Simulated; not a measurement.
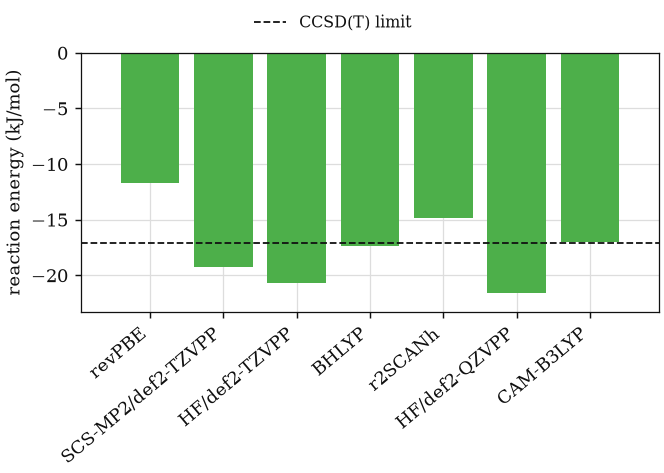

Electronic reaction energy of CH₅ClSn (Cl[CH2][SnH3]) + C₂H₇N (CCN) → C₂H₉NSn (CC[NH][SnH3]) + CH₃Cl (CCl) (SMILES in brackets) at several levels (functionals in def2-TZVPP unless a basis is named), isolated molecules at PBE0-D4 triple-zeta geometries, minima by their frequencies, no zero-point or thermal terms. The line is frozen-core CCSD(T) at the basis limit (MP2 extrapolated from triple and quadruple zeta, plus CCSD(T) less MP2 in a smaller set). The distance of SCS-MP2/def2-TZVPP to the limit includes basis error. Core potentials past Kr.

What do zero-point energy and temperature add?

Answer. Zero-point change −2.0 kJ/mol; at 298.15 K and 1 bar the CCSD(T) limit plus thermal terms gives an enthalpy of reaction of −18.5 and a free energy of −15.9 kJ/mol (harmonic PBE0-D4 modes, ideal gas).

Which level comes closest to the line (CCSD(T) limit), and which misses most?

Answer. Closest CAM-B3LYP (−17.0 kJ/mol), against −17.1 kJ/mol; farthest revPBE (−11.7 kJ/mol).

Note: outer-core shells are correlated without core-valence functions, which makes the correlated values less sure; spin-orbit coupling is left out, and with Sn it can shift these values; one conformer of each flexible molecule.
